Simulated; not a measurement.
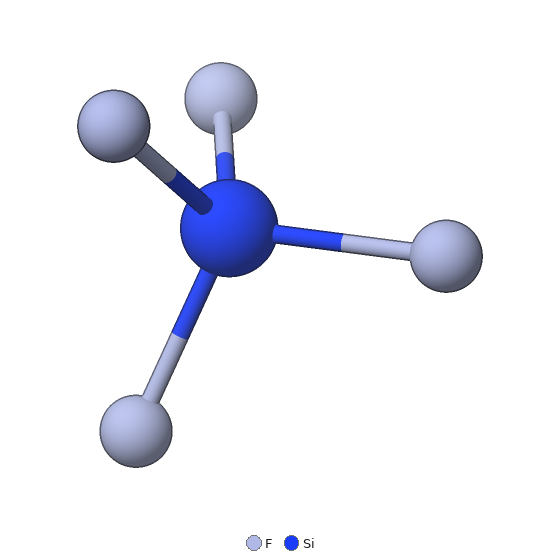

Figure made from data computed with an electronic-structure code.

Ball-and-stick drawing of a structure.

### Give the formula.

SiF4, 5 atoms: 1 silicon and 4 fluorine.

### What is the point group of this geometry?

Td.

### How many bonds of each kind are drawn?

4 F–Si. Sticks follow a distance rule.

The PBE0-D4/def2-TZVP relaxation behind this (5 atoms in its input) needed 8 s (wall time) on one NVIDIA H100 GPU, with 4 threads of AMD EPYC 7R13. The host and GPU were shared, so the time is rough. The program was a development build.
